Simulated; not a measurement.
# TiO2 monolayer (1T) under uniaxial strain along the armchair direction, normal to a, with the width clamped

Wanted: the shifts of the zone-centre modes of TiO2 monolayer (1T) with strain.

Main program and level: unnamed code; DFT PBE, scalar-relativistic, plane waves, PAW; PAW set soft_1.

## Step 1: Set-up

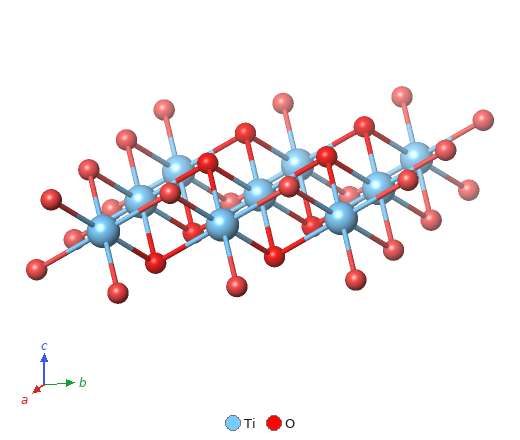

The cell as given, slightly off an axis (titanium blue, oxygen red). 2×2×1 cells are drawn. Some periodic images of atoms are drawn too.

The cell holds 3 atoms: 1 Ti and 2 O. Its edges and angles: a = 3.020 Å, b = 3.020 Å, c = 28.308 Å, α = 90.0°, β = 90.0°, γ = 120.0°. Vacuum lies along c. The height across the vacuum is the one that the program set for its solve, not the one typed.

## Step 2: A rough relaxation first

A rough relaxation comes first, because large forces or stress need no tight tolerances yet. The program lengthens the typed cell of 20.0 Å along the normal to 28.3 Å, as its cut-off of the electrostatics needs, and moves no atom.

Contents of input.yaml:

```yaml
crystal:
  lattice:
    - [3.02, 0.0, 0.0]
    - [-1.51, 2.6154, 0.0]
    - [0.0, 0.0, 20.0]
  atoms:
    - { symbol: Ti, position: [0.0, 0.0, 0.5] }
    - { symbol: O, position: [0.333333, 0.666667, 0.55635] }
    - { symbol: O, position: [0.666667, 0.333333, 0.44365] }
  periodic: [true, true, false]
kpoints:
  mp_grid: { grid: [9, 9, 1] }
hamiltonian:
  xc: pbe
  pseudopotentials: { kind: paw, paw: { folder: soft_1 } }
scf:
  occupations: { method: gaussian, width: 0.1 }
output:
  forces: true
  stress: true
  eigenvalues: true
relax:
  adjacent_minimum: "off"
  f_tol: 0.05
  max_steps: 80
  cell: { stress_2d_tol: 0.02 }
```

Started as:

```
dft run input.yaml --threads 4 --pin off --max-ram 16384MiB --backend cpu --events-out ev --progress --plain --runs-dir out
```

Numbers of over 12 decimals in the logs are rounded to 6 here.

What it wrote:

```text
[...]
F+E_penalty+E_count = -3638.32568578 eV   max|allowed force component| = 9.891e-6 eV/Å   (the final SCF, on the basis selected at the relaxed cell)
  cell:  # Å, volume = 219.0692 Å³
    - [2.989309, 0.0, 0]
    - [-1.494654, 2.588817, 0]
    - [0, 0, 28.308]
  atoms:
    - { symbol: Ti, position: [0, 0, 0.353257] }
    - { symbol: O, position: [0.333333, 0.666667, 0.387346] }
    - { symbol: O, position: [0.666667, 0.333333, 0.319168] }
[key lines of the parts left out:]
SCF converged after 7 iterations
Free energy (F): -3638.325686 eV
Fermi energy:    -6.953006 eV
P = ½ c Tr σ = -0.0030 N/m
```

It took 9.1 s on 4 threads of Arm Neoverse V1, shared host; peak memory 0.49 GiB; 32 s of CPU time.

Relaxation path:

```tsv
step	energy less that of the first step (eV)	largest force component (eV/Å)	volume (Å³)
1	0.0000	2.8980	223.59
2	-0.4737	0.0010	230.76
3	-0.5394	0.0610	221.23
4	-0.5427	0.0136	219.03
5	-0.5427	0.0014	219.19
6*	-0.5410	0.0010	219.19
7	-0.5411	0.0000	219.07
8*	-0.5410	0.0000	219.07
```

Relaxation steps marked * repeat the geometry before them on a plane-wave basis chosen anew for their cell, so energy and pressure can jump there.

Forces are held to the 12 operations that the run works with; a distortion that breaks them can't arise in this run.

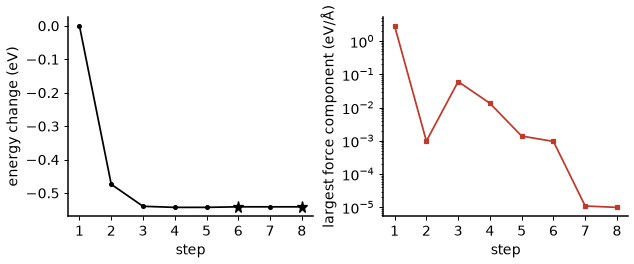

Energy and largest force along the relaxation. Stars mark steps on a basis chosen anew.

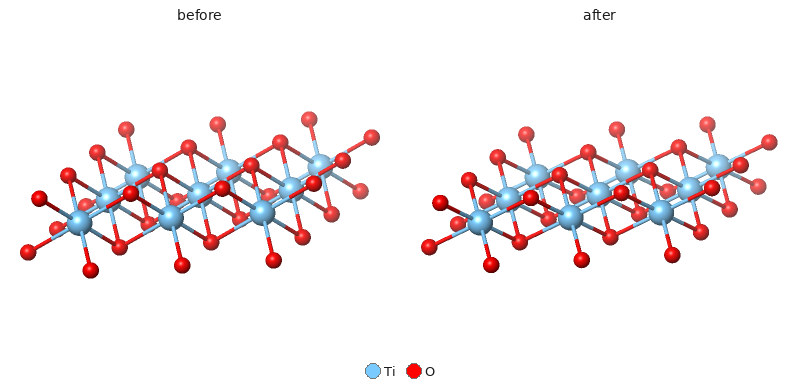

Before and after, at one scale.

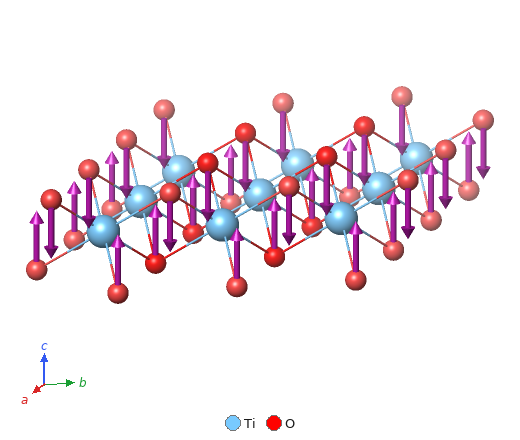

Displacements in the relaxation, exaggerated, measured against the changing cell; the longest in the cell stands for 0.16 Å. 2×2×1 cells are drawn. Some periodic images of atoms are drawn too.

```tsv
cell as run	before	after	change
a (Å)	3.020	2.989	-1.0 %
b (Å)	3.020	2.989	-1.0 %
```

The atoms that moved most (Å, along periodic axes as changes of fractional coordinates times the final cell, across vacuum about the mean position):

```tsv
atom	dx	dy	dz	length
O3	0.000	0.000	0.162	0.162
O2	0.000	0.000	-0.162	0.162
```

Final coordinates:

```cif
data_structure
_symmetry_space_group_name_H-M 'P 1'
_symmetry_Int_Tables_number 1
_cell_length_a 2.9893
_cell_length_b 2.9893
_cell_length_c 28.3080
_cell_angle_alpha 90.000
_cell_angle_beta 90.000
_cell_angle_gamma 120.000
_cell_volume 219.07
loop_
_atom_site_label
_atom_site_type_symbol
_atom_site_fract_x
_atom_site_fract_y
_atom_site_fract_z
_atom_site_occupancy
Ti1 Ti 0.00000 0.00000 0.35326 1
O2 O 0.33333 0.66667 0.38735 1
O3 O 0.66667 0.33333 0.31917 1
```

This step gave:

| Property | Result |
| --- | --- |
| gap on the k-mesh | 2.752 eV |
| area per atom | 2.58 Å² |

## Step 3: Bringing the structure to rest

The cell and atoms are relaxed, since residual forces and stress would shift the frequencies.

Contents of input.yaml:

```yaml
crystal:
  lattice:
    - [2.9893087275, 0.0, 0.0]
    - [-1.4946543637, 2.5888172977, 0.0]
    - [0.0, 0.0, 28.308]
  atoms:
    - { symbol: Ti, position: [0.0, 0.0, 0.3532570298] }
    - { symbol: O, position: [0.3333333333, 0.6666666667, 0.3873456879] }
    - { symbol: O, position: [0.6666666667, 0.3333333333, 0.3191683718] }
  periodic: [true, true, false]
kpoints:
  mp_grid: { grid: [9, 9, 1] }
hamiltonian:
  xc: pbe
  pseudopotentials: { kind: paw, paw: { folder: soft_1 } }
scf:
  occupations: { method: gaussian, width: 0.02 }
output:
  forces: true
  stress: true
  eigenvalues: true
  write_density: true
  write_potential: true
  elf: true
  volumetric_format: npy
relax:
  adjacent_minimum: "off"
  f_tol: 0.005
  max_steps: 80
  cell: { stress_2d_tol: 0.02 }
```

What it wrote:

```text
[...]
Crystal: 3 atoms, lattice volume = 219.069 Å³
Basis set: ecut = 420 eV, 4187 PW (Γ), exchange–correlation on 40×40×384 points (8 copies of the dense FFT grid, shifted against one another)
Bands: 16, of which v1, the nominal top of the filled ones, is band 12 counted from 1 (11 counted from 0)
Symmetry: 12 space group operations
[...]
k-points: 12 of 81
[...]
SCF iter   1: F=—  HF=-3642.857194 eV  |F-HF|=—  |Δ(HF+E_count)|=         —  Δρ=9.01e-2  dr2=1.87e1  ethr=3.10e-3  ⟨swp⟩=11.8  Hψ=1613  notcnv=0
[...]
SCF iter  11: F=-3638.325686 eV  HF=-3638.325686 eV  |F-HF|=3.64e-10  |Δ(HF+E_count)|=   4.55e-9  Δρ=4.33e-7  dr2=2.92e-10  ethr=2.45e-11  ⟨swp⟩=8.8  Hψ=1357  notcnv=0
SCF 1 converged in 11 iterations: F = -3638.325686 eV  dr2 = 2.92e-10
[...]
relax step   1: F+E_penalty+E_count = -3638.32568578 eV  Δ(F+E_penalty+E_count) = +0.000e0 eV  max|allowed force component| = 1.594e-5 eV/Å  Δτ_max = 0.0000 Å  P = -0.003 N/m  Ω = 219.069 Å³  fix = [c, alpha, beta]  reactions: c -0.000 N/m  (11 SCF iters, dr2 threshold 1.00e-7 eV, accepted)
[...]
SCF iter   5: F=-3638.325686 eV  HF=-3638.325686 eV  |F-HF|=1.50e-11  |Δ(HF+E_count)|=  9.46e-11  Δρ=3.34e-8  dr2=1.17e-12  ethr=1.00e-12  ⟨swp⟩=9.5  Hψ=1497  notcnv=0
SCF 2 converged in 5 iterations: F = -3638.325686 eV  dr2 = 1.17e-12
relax step   2: F+E_penalty+E_count = -3638.32568578 eV  Δ(F+E_penalty+E_count) = -1.523e-10 eV  max|allowed force component| = 8.858e-6 eV/Å  Δτ_max = 0.0000 Å  P = -0.003 N/m  Ω = 219.069 Å³  fix = [c, alpha, beta]  reactions: c -0.000 N/m  stress off target by 3.03e-3 N/m on what of the cell is left free  SCF on the basis re-selected at this cell (its energy is not comparable with the rows above)  (5 SCF iters)
basis re-selected at this cell: Δ(F+E_penalty+E_count) = -1.523e-10 eV, ΔP = +0.000 N/m vs the last step (what re-selecting the basis moved, of the pressure what is left beyond the Pulay correction that the steps carried, after the strain that the cell walked since its last selection, with what the two solves' SCF thresholds leave and, on support functions, any second-order correction that the steps lacked; it is no  [...]
WARN: The output density's exchange-correlation potential varies sharply where the density is thin. Do not read a vacuum level from v_tot or v_xc, or from such a field of the output density. On a cell that repeats whose density bears no net charge and no dipole along the vacuum's axis use v_es (v_loc + v_h of the components); under efield.dipole_correction with no amplitude use v_es + v_field, which holds any externa [...]
SCF converged after 5 iterations
Free energy (F): -3638.325686 eV
[...]
Internal energy: -3638.325686 eV  (E = F + TS)
E sigma→0 (E₀):  -3638.325686 eV
Fermi energy:    -6.956136 eV
[...]
--- 2D stress c σ (N/m, compression-positive) ---
       -0.003028      -0.000000       0.000000
       -0.000000      -0.003028      -0.000000
        0.000000       0.000000       0.000000
  P = ½ c Tr σ = -0.0030 N/m
--- Band table (eV; the first three rows and the last of 12) ---
  k-point 0: bands = [... 8 lower, -11.9103, -8.9306, -8.4668, -8.4668, -5.5803, -5.5803, -3.8748, -1.3987]
  k-point 1: bands = [... 8 lower, -11.7562, -9.0793, -8.7253, -8.6678, -5.4225, -5.3032, -3.9245, -1.7971]
  k-point 2: bands = [... 8 lower, -11.3513, -10.1356, -9.1887, -8.3471, -5.2219, -4.8248, -4.0960, -2.3110]
  k-point 11: bands = [... 8 lower, -11.0600, -9.7225, -9.7225, -9.3611, -5.3714, -4.3067, -4.3067, -2.0057]
--- Relaxed structure (1 steps of the walk, 1 accepted, 1 SCFs on fresh bases) ---
[...]
cell:  # Å, volume = 219.0692 Å³
    - [2.989309, -2.8867492721709652e-11, 0.0]
    - [-1.494654, 2.588817, 0.0]
    - [0.0, 0.0, 28.308]
  atoms:
    - { symbol: Ti, position: [0.0, 0.0, 0.353257] }
    - { symbol: O, position: [0.333333, 0.666667, 0.387346] }
    - { symbol: O, position: [0.666667, 0.333333, 0.319168] }
```

It took 2.6 s on 4 threads; peak memory 0.48 GiB; 9.2 s of CPU time.

Little changed from the start: no atom moved by 0.005 Å and no cell edge by 0.1 %.

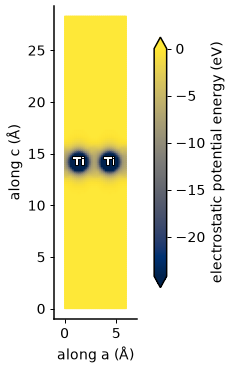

Electrostatic potential energy in the ac plane at fractional y = 0.000, with atoms of Ti within 0.2 Å of it. With pseudopotentials it is smooth inside the atoms' cores, unlike the true potential. The map starts off the cell's origin, so that atoms lie inside it.

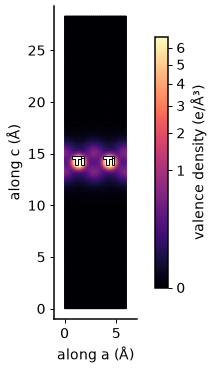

Valence density in the ac plane at fractional y = 0.000, with atoms of Ti within 0.2 Å of it. It is the smooth field of the valence electrons, not physical close to the nuclei. The map starts off the cell's origin, so that atoms lie inside it. The colour scale is stretched toward low values.

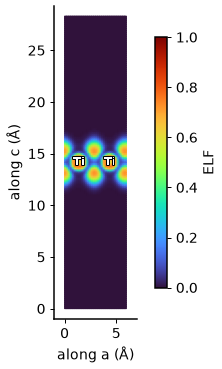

ELF in the ac plane at fractional y = 0.000, with atoms of Ti within 0.2 Å of it. It is the smooth field of the valence electrons, not physical close to the nuclei. The map starts off the cell's origin, so that atoms lie inside it.

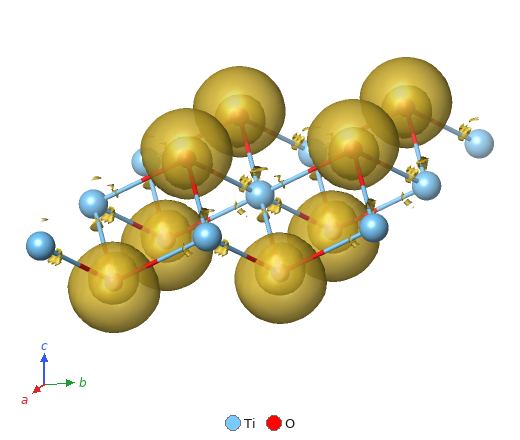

Surface of ELF = 0.77. 2×2×1 cells are drawn.

## Step 4: Tight relaxation

Phonons need small forces and stress, so the relaxation is finished with tight tolerances on 9×9×1 k points.

Changes to input.yaml since step 3:

```diff
@@ -16,3 +16,3 @@
 scf:
-  occupations: { method: gaussian, width: 0.02 }
+  occupations: { method: fixed }
 output:
@@ -27,4 +27,4 @@
   adjacent_minimum: "off"
-  f_tol: 0.005
-  max_steps: 80
-  cell: { stress_2d_tol: 0.02 }
+  f_tol: 0.001
+  max_steps: 60
+  cell: { stress_2d_tol: 0.002 }
```

What it wrote:

```text
[...]
Crystal: 3 atoms, lattice volume = 219.069 Å³
Basis set: ecut = 420 eV, 4187 PW (Γ), exchange–correlation on 40×40×384 points (8 copies of the dense FFT grid, shifted against one another)
Bands: 16, of which v1, the nominal top of the filled ones, is band 12 counted from 1 (11 counted from 0)
Symmetry: 12 space group operations
[...]
k-points: 12 of 81
[...]
--- Relaxed structure (2 steps of the walk, 2 accepted, 1 SCFs on fresh bases) ---
[...]
cell:  # Å, volume = 219.0639 Å³
    - [2.989273, -2.8867145361074408e-11, 0]
    - [-1.494636, 2.588786, 0]
    - [0, 0, 28.308]
  atoms:
    - { symbol: Ti, position: [0, 0, 0.353257] }
    - { symbol: O, position: [0.333333, 0.666667, 0.387346] }
    - { symbol: O, position: [0.666667, 0.333333, 0.319168] }
[key lines of the parts left out:]
SCF converged after 10 iterations
Free energy (F): -3638.325688 eV
Fermi energy:    -8.332382 eV
P = ½ c Tr σ = -0.0010 N/m
```

Wall time 3.6 s (4 threads); peak memory 0.48 GiB; 13 s of CPU time.

Little changed from the start: no atom moved by 0.005 Å and no cell edge by 0.1 %.

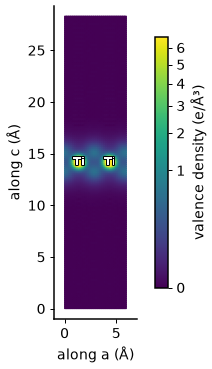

Valence density in the ac plane at fractional y = 0.000, with atoms of Ti within 0.2 Å of it. It is the smooth field of the valence electrons, not physical close to the nuclei. The map starts off the cell's origin, so that atoms lie inside it. The colour scale is stretched toward low values.

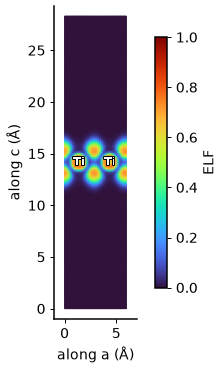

ELF in the ac plane at fractional y = 0.000, with atoms of Ti within 0.2 Å of it. It is the smooth field of the valence electrons, not physical close to the nuclei. The map starts off the cell's origin, so that atoms lie inside it.

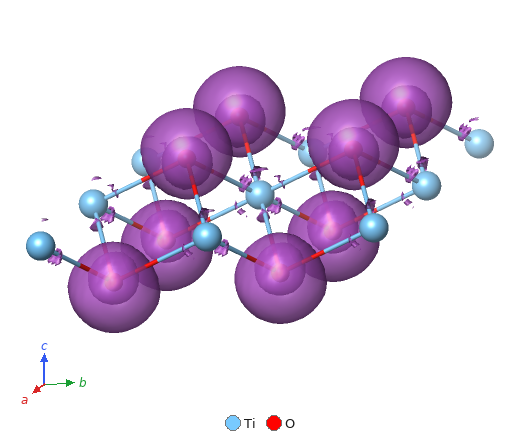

Surface of ELF = 0.77. 2×2×1 cells are drawn.

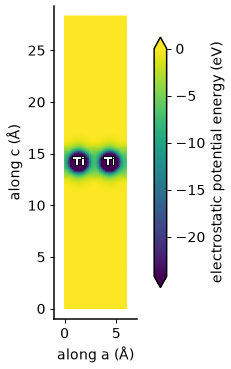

Electrostatic potential energy in the ac plane at fractional y = 0.000, with atoms of Ti within 0.2 Å of it. With pseudopotentials it is smooth inside the atoms' cores, unlike the true potential. The map starts off the cell's origin, so that atoms lie inside it.

The largest force component left is 0.15 meV/Å, within the tolerances set.

## Step 5: Modes at rest

Phonons follow from the second derivative of the energy, found here by linear response.

The modes at rest are the reference of the series.

input.yaml, the sections that differ from step 4:

```yaml
crystal:
  lattice:
    - [2.9892727574, 0.0, 0.0]
    - [-1.4946363787, 2.5887861468, 0.0]
    - [0.0, 0.0, 28.308]
  atoms:
    - { symbol: Ti, position: [0.0, 0.0, 0.3532570298] }
    - { symbol: O, position: [0.3333333333, 0.6666666667, 0.3873464766] }
    - { symbol: O, position: [0.6666666667, 0.3333333333, 0.319167583] }
  periodic: [true, true, false]
output:
  eigenvalues: true
phonons:
  method: dfpt
# kpoints, hamiltonian, scf: as in step 4
# relax: removed
```

What it wrote:

```text
Warning: crystal.symmetry: narrowed to the stabiliser of the run's FFT grids — unitary ops 12 → 6. A phonons.method: dfpt run fills in the rows of the dynamical matrix that it does not solve by its symmetry operations, which is exact only for operations that map its FFT grids onto themselves: filled in by any other, the frequencies could depend on the order in which like atoms are typed, or, by more than the grids' own error, on where the crystal sits among the grids' points. Excluded: 6 operations. The run can therefore solve more perturbations, solve them on more k-points, or both, and cost more. [rest of the remark cut]
[...]
Crystal: 3 atoms, lattice volume = 219.064 Å³
Basis set: ecut = 420 eV, 4187 PW (Γ), exchange–correlation on 40×40×384 points (8 copies of the dense FFT grid, shifted against one another)
Bands: 16, of which v1, the nominal top of the filled ones, is band 12 counted from 1 (11 counted from 0)
Symmetry: 12 space group operations
k-points: 25 of 81 (irreducible under 2 space group operations, time reversal used)
[...]
SCF iter   1: F=—  HF=-3642.856978 eV  |F-HF|=—  |Δ(HF+E_count)|=         —  Δρ=9.01e-2  dr2=1.87e1  ethr=3.10e-3  ⟨swp⟩=6.5  Hψ=2358  notcnv=0  defer=48
[...]
SCF iter  15: F=-3638.325688 eV  HF=-3638.325688 eV  |F-HF|=6.28e-11  |Δ(HF+E_count)|=  3.01e-10  Δρ=1.78e-7  dr2=8.18e-11  ethr=1.00e-12  ⟨swp⟩=15.6  Hψ=4536  notcnv=0
SCF 1 converged in 15 iterations: F = -3638.325688 eV  dr2 = 8.18e-11
[...]
DFPT response loops at Γ: preconditioner auto → none (the input reference at scf.mixing.eps_inf says where Resta's filter doesn't serve); β = 0.50; Broyden in place of MSR1
SCF converged after 15 iterations
Free energy (F): -3638.325688 eV
[...]
Internal energy: -3638.325688 eV  (E = F + TS)
E sigma→0 (E₀):  -3638.325688 eV
Fermi energy:    -8.332377 eV
[...]
--- Band table (eV; the first three rows and the last of 25) ---
  k-point 0: bands = [... 8 lower, -11.9103, -8.9307, -8.4668, -8.4668, -5.5803, -5.5803, -3.8749, -1.3987]
  k-point 1: bands = [... 8 lower, -11.7564, -9.0794, -8.7253, -8.6679, -5.4225, -5.3032, -3.9245, -1.7971]
  k-point 2: bands = [... 8 lower, -11.3514, -10.1358, -9.1887, -8.3472, -5.2220, -4.8248, -4.0960, -2.3110]
  k-point 24: bands = [... 8 lower, -10.8327, -10.0789, -10.0419, -8.5993, -4.9460, -4.4986, -4.4735, -2.0571]
--- Phonons (Γ-DFPT): 6 representative perturbations + reference, on 25 of 81 k-points (Σ response iterations 29) ---
  ASR residual: 2.864e-4 → 0.000e0 eV/Å²; symmetrization residual: 8.577e-6 eV/Å²
  The last average, over the group as it would stand without the narrowing to the FFT grids, took up to 1.266e-6 eV/Å² of the zone centre's force constants
  ASR residual per site (eV/Å²): 2.86e-4 7.65e-5 7.20e-5
  Γ frequencies (cm⁻¹): 0.00 0.00 0.00 110.91 110.91 480.44 480.44 577.28 617.58
  non-analytic LO–TO correction: not included (Born effective charges unavailable; polar crystals: no LO–TO splitting at Γ)
```

Run time: 17 s. Hardware: 4 threads; peak memory 0.71 GiB; 62 s of CPU time.

Numbers from this step:

```
sum-rule residual before enforcement                    : 2.86e-4 eV/Å²
point group                                             : -3m
highest optical mode at the zone centre (no LO-TO term) : 617.6 cm⁻¹
lowest optical zone-centre mode                         : 110.9 cm⁻¹
```

Without the LO-TO term. Patterns of degenerate modes are one choice out of their space. The modes at Γ (shares of kinetic energy by element, %):

```tsv
mode	frequency (cm⁻¹)	symmetry	Ti %	O %
1	0.0	acoustic	60	40
2	0.0	acoustic	60	40
3	0.0	acoustic	60	40
4	110.9	Eu	40	60
5	110.9	Eu	40	60
6	480.4	Eg	0	100
7	480.4	Eg	0	100
8	577.3	A1g	0	100
9	617.6	A2u	40	60
```

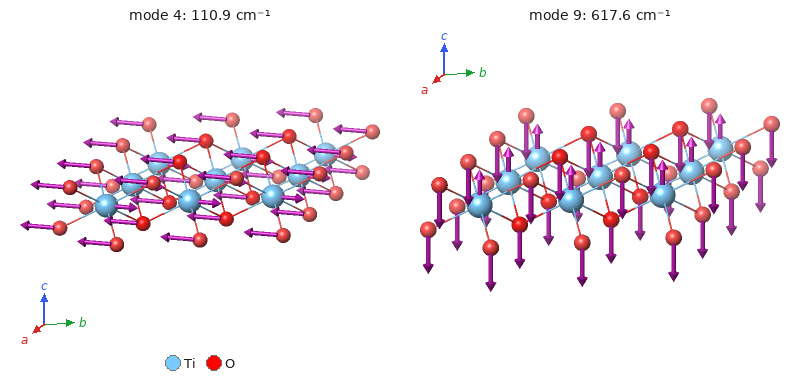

Displacement patterns of modes 4 and 9 at Γ; arrows are exaggerated. 2×2×1 cells are drawn. Some periodic images of atoms are drawn too.

Before it was imposed, the acoustic sum rule was missed by 2.9e-4 eV/Å². Small misses are needed for a sound result but don't prove that mesh and cutoff are converged. The lowest optical mode is real, 111 cm⁻¹.

[end of part 1 of 2]

[Logs are printed without paths, hosts, clocks, repeated set-up lines and the standing remarks that a program may print on its own settings, such as how far it seeks lower states.]

[Hosts, paths, dates, database ids (printed as entryN), source tags and the programs' standing remarks are cut or masked in the printed files.]
